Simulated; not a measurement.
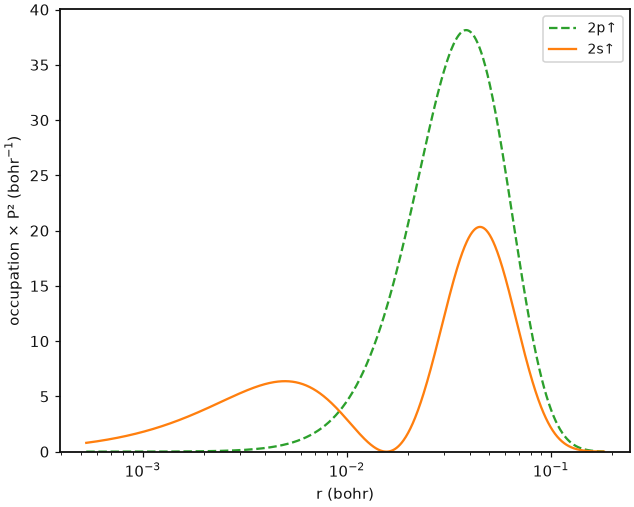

Am⁸⁹⁺ (Z = 95, 6 electrons) in the configuration [He] 2s2 2p2 (high spin). Level of theory: scalar-relativistic Kohn-Sham, Slater X-alpha with alpha = 0.933, spin-polarised, spherical densities, point nucleus. Computed with the in-house radial solver.

The plot shows the radial probability densities P² of 2p up and 2s up, each times its occupation.

> Describe it and give its main numbers.

2p up: outer maximum at 0.0385 bohr, ⟨r⟩ = 0.0493 bohr, 0 nodes, eigenvalue −30.18 keV; 2s up: outer maximum at 0.0450 bohr, ⟨r⟩ = 0.0529 bohr, 1 node, eigenvalue −34.35 keV.

Run time: the run behind this took 0.07 s (wall time) on one thread (processor not recorded).
